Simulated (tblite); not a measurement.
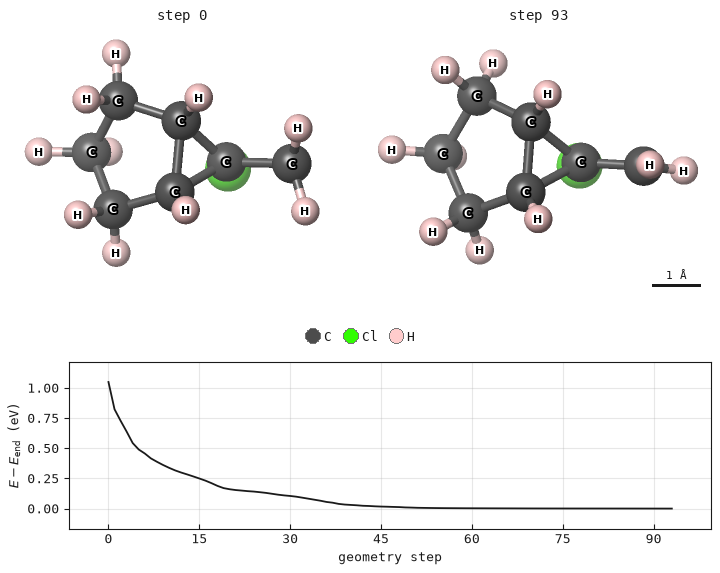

First and last geometry of a relaxation of C7H10Cl (multiplicity 2), with the history of the run. The picture is a ball-and-stick view, seen at a tilt.

Theory: GFN2-xTB geometry optimisation, gas phase in tblite. 

Q: What do the curves and the structures tell?

A: It converged. After 93 geometry steps the energy has fallen by 1.049 eV. An H atom moves most after the best rigid fit: 1.30 Å. By element the largest moves are H 1.30 Å, Cl 0.24 Å, C 0.24 Å. Among the contacts that change: C–C 1.515 → 1.427 Å, C–C 1.490 → 1.535 Å, C–H 1.108 → 1.070 Å, C–H 1.127 → 1.092 Å. Bond angles that change, for instance: C–C–H 111.3° → 122.5°, H–C–H 110.3° → 119.2°, C–C–C 99.0° → 107.3°.

The GFN2-xTB geometry optimisation behind this (18 atoms in its input) took 0.69 s (wall time) on one thread of Arm Neoverse V1, with a peak memory of 0.18 GiB. The host was shared, so the time is rough.
